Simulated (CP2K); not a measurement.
## Near-edge X-ray absorption of cyclopentadiene by TDDFT

Aim: the absorption lines of gas-phase cyclopentadiene (C K edge), atom by atom, and how they depend on functional, basis and the core-level correction.

Method: linear-response TDDFT with core-valence separation, all-electron GAPW, in CP2K 2026.2.

## 1. Starting point

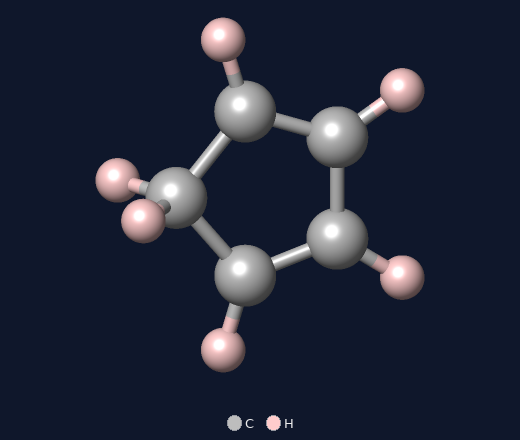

Start, viewed tilted; carbon light grey, hydrogen pink.

Bond lengths: C1–C2 1.501 Å, C2–C3 1.340 Å, C3–C4 1.439 Å, C1–C5 1.501 Å, C4–C5 1.341 Å, C1–H6 1.094 Å, C1–H7 1.094 Å, C2–H8 1.079 Å, C3–H9 1.079 Å, C4–H10 1.079 Å, C5–H11 1.079 Å. Angles: C1–C2–C3 109.8°, C1–C2–H8 124.6°, C3–C2–H8 125.7°, C2–C1–C5 101.8°, C2–C1–H6 111.2°, C2–C1–H7 111.2°, C5–C1–H6 111.3°, C5–C1–H7 111.2°, H6–C1–H7 109.9°, C2–C3–C4 109.4°, C2–C3–H9 126.4°, C4–C3–H9 124.3°, C3–C4–C5 109.4°, C3–C4–H10 124.3°.

## 2. Relaxing the start structure

The start structure is a rough guess, built from the bonding pattern.

run.inp reads:

```
&GLOBAL
  PROJECT mol
  RUN_TYPE GEO_OPT
  PRINT_LEVEL LOW
  PREFERRED_DIAG_LIBRARY SCALAPACK
&END GLOBAL
&MOTION
  &GEO_OPT
    OPTIMIZER BFGS
    MAX_ITER 60
    MAX_FORCE 6.0E-4
    MAX_DR 6.0E-3
    RMS_DR 3.0E-3
  &END GEO_OPT
&END MOTION
&FORCE_EVAL
  &DFT
    BASIS_SET_FILE_NAME BASIS_MOLOPT_UZH
    POTENTIAL_FILE_NAME POTENTIAL_UZH
    CHARGE 0
    &MGRID
      CUTOFF 320
      REL_CUTOFF 40
    &END MGRID
    &SCF
      EPS_SCF 1.0E-6
      MAX_SCF 60
    &END SCF
    &XC
      &XC_FUNCTIONAL PBE
      &END XC_FUNCTIONAL
    &END XC
  &END DFT
  &SUBSYS
    &CELL
      ABC 12 12 12
      PERIODIC XYZ
    &END CELL
    &TOPOLOGY
      &CENTER_COORDINATES
      &END CENTER_COORDINATES
    &END TOPOLOGY
    &COORD
      C    -0.639000   -0.943700    0.062500
      C    -1.040600    0.447400   -0.331800
      C     0.023200    1.260700   -0.270300
      C     1.175000    0.508800    0.153100
      C     0.822800   -0.769100    0.353200
      H    -0.798600   -1.649800   -0.757400
      H    -1.182900   -1.276300    0.951300
      H    -2.039300    0.738200   -0.620000
      H     0.036100    2.315800   -0.498100
      H     2.160900    0.928700    0.283000
      H     1.482300   -1.560700    0.674500
    &END COORD
    &KIND C
      BASIS_SET TZV2P-MOLOPT-PBE-GTH-q4
      POTENTIAL GTH-PBE-q4
    &END KIND
    &KIND H
      BASIS_SET TZV2P-MOLOPT-PBE-GTH-q1
      POTENTIAL GTH-PBE-q1
    &END KIND
  &END SUBSYS
&END FORCE_EVAL
```

The run is started by

```console
$ OMP_NUM_THREADS=4 cp2k.psmp -i run.inp -o run.out
```

Numbers of over 12 decimals in the logs are rounded to 6 here.

Log:

```text
 [... set-up and first SCF ...]
    15 DIIS/Diag.  0.34E-06    1.1     0.00000027       -31.9635599365 -6.08E-13
  *** SCF run converged in    15 steps ***
  Electronic density on regular grids:        -26.0000000000       -0.0000000000
  Core density on regular grids:               25.9999999979       -0.0000000021
  Total charge density on r-space grids:       -0.0000000021
  Total charge density g-space grids:          -0.0000000021
  Overlap energy of the core charge distribution:               3.9426e-06
[...]
Total charge density on r-space grids:       -0.0000000021
  Total charge density g-space grids:          -0.0000000021
  Overlap energy of the core charge distribution:               2.96179e-06
  Self energy of the core charge distribution:                -75.096402
  Core Hamiltonian energy:                                     23.770499
  Hartree energy:                                              30.175956
  Exchange-correlation energy:                                -10.815551
  Total energy:                                               -31.965496
 ENERGY| Total FORCE_EVAL ( QS ) energy [hartree]            -31.965496
```

Run time: 87 s. Hardware: 4 threads of Arm Neoverse N1, shared host; peak memory 1.1 GiB.

The optimisation converged. Bond lengths (Å): C1–C2 1.503, C1–C5 1.502, C2–C3 1.356, C3–C4 1.466, C4–C5 1.356, C–H 1.087 to 1.105.

## 3. C K edge, PBEh(45%), aug-cc-pVDZ

One atom of each bonding pattern is excited: C1 (bonded to 2 C and 2 H), C2 (bonded to 2 C and H), counted 2 times and C3 (bonded to 2 C and H), counted 2 times.

run.inp reads:

```
&GLOBAL
  PROJECT mol
  RUN_TYPE ENERGY
  PRINT_LEVEL LOW
  PREFERRED_DIAG_LIBRARY SCALAPACK
&END GLOBAL
&FORCE_EVAL
  &DFT
    BASIS_SET_FILE_NAME EMSL_BASIS_SETS
    POTENTIAL_FILE_NAME POTENTIAL
    AUTO_BASIS RI_XAS MEDIUM
    CHARGE 0
    &MGRID
      CUTOFF 300
      REL_CUTOFF 50
      NGRIDS 5
    &END MGRID
    &QS
      METHOD GAPW
    &END QS
    &POISSON
      PERIODIC NONE
      PSOLVER WAVELET
    &END POISSON
    &SCF
      SCF_GUESS ATOMIC
      EPS_SCF 1.0E-07
      MAX_SCF 60
    &END SCF
    &XC
      &XC_FUNCTIONAL
        &HYB_GGA_XC_PBEH
          _BETA 0.45
        &END HYB_GGA_XC_PBEH
      &END XC_FUNCTIONAL
      &HF
        FRACTION 0.45
        &MEMORY
          MAX_MEMORY 6000
        &END MEMORY
      &END HF
    &END XC
    &XAS_TDP
      &DONOR_STATES
        DEFINE_EXCITED BY_INDEX
        ATOM_LIST 1 2 3
        STATE_TYPES 1s 1s 1s
        N_SEARCH 5
        LOCALIZE
      &END DONOR_STATES
      TAMM_DANCOFF T
      N_EXCITED 30
      GRID C 150 200
      &KERNEL
        RI_REGION 3
        &XC_FUNCTIONAL
          &HYB_GGA_XC_PBEH
            _BETA 0.45
          &END HYB_GGA_XC_PBEH
        &END XC_FUNCTIONAL
        &EXACT_EXCHANGE
          FRACTION 0.45
        &END EXACT_EXCHANGE
      &END KERNEL
    &END XAS_TDP
    &LOCALIZE
    &END LOCALIZE
  &END DFT
  &SUBSYS
    &CELL
      ABC 13 13 13
      PERIODIC NONE
    &END CELL
    &TOPOLOGY
      &CENTER_COORDINATES
      &END CENTER_COORDINATES
    &END TOPOLOGY
    &COORD
      C    -0.628202   -0.928619    0.061246
      C    -1.053459    0.456813   -0.336826
      C     0.021312    1.281255   -0.275008
      C     1.194654    0.515473    0.155316
      C     0.836735   -0.776859    0.357851
      H    -0.814847   -1.664993   -0.740502
      H    -1.190948   -1.298766    0.936703
      H    -2.066684    0.726680   -0.622872
      H     0.028335    2.344965   -0.506205
      H     2.190854    0.933429    0.289189
      H     1.482248   -1.589379    0.681107
    &END COORD
    &KIND C
      BASIS_SET aug-cc-pVDZ
      POTENTIAL ALL
    &END KIND
    &KIND H
      BASIS_SET aug-cc-pVDZ
      POTENTIAL ALL
    &END KIND
  &END SUBSYS
&END FORCE_EVAL
```

Log:

```text
[banner, memory and clock lines left out]
 [... set-up lines ...]
 [... banner ...]
 TOTAL NUMBERS AND MAXIMUM NUMBERS
  Total number of            - Atomic kinds:                                   2
                             - Atoms:                                         11
                             - Shell sets:                                    70
                             - Shells:                                        75
                             - Primitive Cartesian functions:                127
                             - Cartesian basis functions:                    179
                             - Spherical basis functions:                    169
  Maximum angular momentum of the orbital basis functions:                     2
 SCF PARAMETERS         Density guess:                                    ATOMIC
                        max_scf:                                              60
                        max_scf_history:                                       0
                        max_diis:                                              4
                        eps_scf:                                        1.00E-07
                        eps_scf_history:                                0.00E+00
                        eps_diis:                                       1.00E-01
                        eps_eigval:                                     1.00E-05
                        level_shift [a.u.]:                             0.000000
                        Mixing method:                           DIRECT_P_MIXING
                        No outer SCF
 Extrapolation method: initial_guess
 Number of electrons:                                                         36
 Number of occupied orbitals:                                                 18
 Number of molecular orbitals:                                                18
 Number of orbital functions:                                                169
 Number of independent orbital functions:                                    169
 SCF WAVEFUNCTION OPTIMIZATION
  Step     Update method      Time    Convergence         Total energy    Change
     1 P_Mix/Diag. 0.40E+00    9.7     0.67575705      -195.4486178534 -1.95E+02
     2 P_Mix/Diag. 0.40E+00    3.0     0.37708852      -194.6326372683  8.16E-01
     3 P_Mix/Diag. 0.40E+00    3.0     0.23358358      -194.2677194935  3.65E-01
     4 P_Mix/Diag. 0.40E+00    2.9     0.14457124      -194.0967940091  1.71E-01
     5 P_Mix/Diag. 0.40E+00    3.0     0.08884670      -194.0120513051  8.47E-02
     6 DIIS/Diag.  0.39E-02    3.0     0.09213551      -193.9678002035  4.43E-02
     7 DIIS/Diag.  0.35E-03    3.0     0.00097183      -193.9112071081  5.66E-02
     8 DIIS/Diag.  0.16E-03    3.0     0.00074985      -193.9112080047 -8.97E-07
     9 DIIS/Diag.  0.11E-03    2.9     0.00030841      -193.9112080224 -1.76E-08
    10 DIIS/Diag.  0.41E-04    2.9     0.00006815      -193.9112080741 -5.17E-08
    11 DIIS/Diag.  0.12E-04    3.0     0.00001085      -193.9112080759 -1.79E-09
    12 DIIS/Diag.  0.19E-05    2.9     0.00000145      -193.9112080761 -1.90E-10
    13 DIIS/Diag.  0.70E-06    2.9     0.00000063      -193.9112080761 -6.00E-12
    14 DIIS/Diag.  0.23E-06    3.0     0.00000011      -193.9112080761 -9.66E-13
    15 DIIS/Diag.  0.38E-07    2.9     0.00000007      -193.9112080761  2.84E-14
  *** SCF run converged in    15 steps ***
  Electronic density on regular grids:        -26.6615631321        9.3384368679
  Core density on regular grids:               36.0000000000       -0.0000000000
  Hard and soft densities (Lebedev):         -194.9382950714     -185.5998579111
  Total Rho_soft + Rho1_hard - Rho1_soft      -36.0000002923
  Total charge density (r-space):              -0.0000002923
  Total Rho_soft + Rho0_soft (g-space):        -0.0000003464
  Overlap energy of the core charge distribution:               1.11636e-05
  Self energy of the core charge distribution:               -154.026577
  Core Hamiltonian energy:                                    -33.842091
  Hartree energy:                                              63.000875
  Exchange-correlation energy:                                 -6.640093
  Hartree-Fock Exchange energy:                               -12.603217
  GAPW| Exc from hard and soft atomic rho1:                    -9.872607
  GAPW| local Eh = 1 center integrals:                        -39.927509
  Total energy:                                              -193.911208
  !===========================================================================!
  !                              XAS TDP                                      !
  !    Starting TDDFPT driven X-rays absorption spectroscopy calculations     !
  !===========================================================================!
  # Create and initialize the XAS_TDP environment
 LOCALIZE| The spread relative to a set of orbitals is computed
 LOCALIZE| Orbitals to be localized: Those with index between          1 and        5
 LOCALIZE| Spread defined by the Berry phase operator
 LOCALIZE| Optimal unitary transformation generated by Jacobi algorithm
  XAS_TDP| Reference calculation: Restricted Closed-Shell Kohn-Sham
  XAS_TDP| Tamm-Dancoff Approximation (TDA): On
  XAS_TDP| Transition Dipole Representation: VELOCITY
  XAS_TDP| EPS_PGF_XAS: 1.0E-05 (= EPS_PGF_ORB)
  XAS_TDP| EPS_FILTER: 1.0E-10
  XAS_TDP| Radial Grid(s) Info: Kind,  na,  nr
                                   C, 150, 200
  XAS_TDP| RI Region's Radius:  3.00 Ang
  XAS_TDP| XC Kernel Functional(s) used for the kernel:
 [... set-up lines ...]
  XAS_TDP| Exact Exchange Kernel: Yes
  EXACT_EXCHANGE| Scale: 0.450
  EXACT_EXCHANGE| Potential : Coulomb
  EXACT_EXCHANGE| EPS_SCREENING: 1.0E-08
  XAS_TDP| Overlap matrix occupation:  1.00
  # Localizing core orbitals for better identification
    Spread Functional     sum_in -w_i ln(|z_in|^2)    sum_in w_i(1-|z_in|^2)
                          sum_in w_i(1-|z_in|^2)/n
    Initial Spread (Berry) :                20.0454308344       18.6414913957
                                             3.7282982791
    Localization by iterative Jacobi rotation
    Localization  for spin   1 converged in      4 iterations
    Spread Functional     sum_in -w_i ln(|z_in|^2)    sum_in w_i(1-|z_in|^2)
                          sum_in w_i(1-|z_in|^2)/n
    Total Spread (Berry) :                   0.4921508040        0.4916230399
                                             0.0983246080
  # Diagonalize localized MOs wrt the KS matrix in the subspace of each excited
    atom for better donor state identification.
  # Assign the relevant subset of the    5  lowest energy MOs to excited atoms
                    Associated    Associated        Distance to   MO spread (Ang^2)
  Spin  MO index    atom index     atom kind    MO center (Ang)   -w_i ln(|z_ij|^2)
     1         1             1             C          3.504E-06           2.756E-02
     1         2             2             C          5.405E-06           2.756E-02
     1         4             3             C          5.931E-06           2.756E-02
  # Integrating the xc kernel on the atomic grids ...
      Excited atom, natoms in RI_REGION:
                 1                    9
                 2                    9
                 3                    8
  # Computing the RI 3-center Coulomb integrals ...
  # Computing the RI 3-center Exchange integrals for batch    1(/   2) of 2 atoms of kind: C
  # Start of calculations for donor state of type 1s for atom   2 of kind C
    The following localized MO(s) have been associated with the donor state(s)
    based on the overlap with the components of a minimal STO basis:
                                             Spin   MO index     overlap(sum)
                                                1          2          0.98286
    The next best overlap for spin 1 is 0.00000 for MO with index    1
    Mulliken population analysis retricted to the associated MO(s) yields:
                                                  Spin  MO index     charge
                                                     1         2      0.982
    Calculations done:
    First singlet XAS excitation energy (eV):                280.865741
  # Start of calculations for donor state of type 1s for atom   3 of kind C
    The following localized MO(s) have been associated with the donor state(s)
    based on the overlap with the components of a minimal STO basis:
                                             Spin   MO index     overlap(sum)
                                                1          4          0.98125
    The next best overlap for spin 1 is 0.00000 for MO with index    1
    Mulliken population analysis retricted to the associated MO(s) yields:
                                                  Spin  MO index     charge
                                                     1         4      0.980
    Calculations done:
    First singlet XAS excitation energy (eV):                281.233623
  # Computing the RI 3-center Exchange integrals for batch    2(/   2) of 1 atoms of kind: C
  # Start of calculations for donor state of type 1s for atom   1 of kind C
    The following localized MO(s) have been associated with the donor state(s)
    based on the overlap with the components of a minimal STO basis:
                                             Spin   MO index     overlap(sum)
                                                1          1          0.98628
    The next best overlap for spin 1 is 0.00000 for MO with index    1
    Mulliken population analysis retricted to the associated MO(s) yields:
                                                  Spin  MO index     charge
                                                     1         1      0.986
    Calculations done:
    First singlet XAS excitation energy (eV):                282.727808
  !===========================================================================!
  !     End of TDDFPT driven X-rays absorption spectroscopy calculations      !
  !===========================================================================!
 ENERGY| Total FORCE_EVAL ( QS ) energy [hartree]           -193.911208
```

The job ended after 68 s (4 threads; peak memory 1.9 GiB; 3.2 min of CPU time).

169 basis functions. The leading line of an atom is its first one with 35 % of the strongest within 2.5 eV of its lowest line over the strength cut. The first lines with a strength over 0.0015, states within 0.01 eV together:

```tsv
atom	energy (eV)	states	strength, one atom
C1 (bonded to 2 C and 2 H)	284.05	1	0.0098
	284.73	1	0.0221
	286.79	1	0.0121
	286.87	1	0.0067
	286.99	1	0.0156
	287.24	1	0.0290
	287.37	2	0.0121
C2 (bonded to 2 C and H), 2 alike	280.87	1	0.0491
	284.10	1	0.0083
	284.95	1	0.0024
	285.35	1	0.0030
	285.93	1	0.0023
	286.54	1	0.0030
	286.80	1	0.0072
C3 (bonded to 2 C and H), 2 alike	281.23	1	0.0433
	284.15	1	0.0088
	284.32	1	0.0146
	284.98	1	0.0029
	285.90	1	0.0034
	286.39	1	0.0023
	286.87	1	0.0063
```

On this uncorrected scale the thresholds (GW2X ionisation energy less its shift, from the run below) lie at C1 286.0, C2 285.9 and C3 285.9 eV; lines above them are discretised continuum.

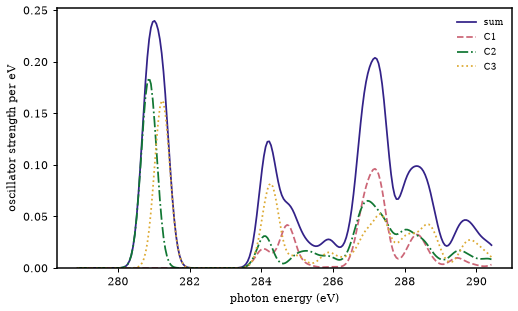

The C K spectrum of all atoms, Gaussian full width 0.5 eV.

(Continued in part 2 of 3.)

[Banner, clock and machine lines of the logs are left out without a mark of their own.]

[Logs are printed without paths, hosts, clocks, repeated set-up lines and the standing remarks that a program may print on its own settings, such as how far it seeks lower states.]

[Hosts, paths, dates, database ids (printed as entryN), source tags and the programs' standing remarks are cut or masked in the printed files.]
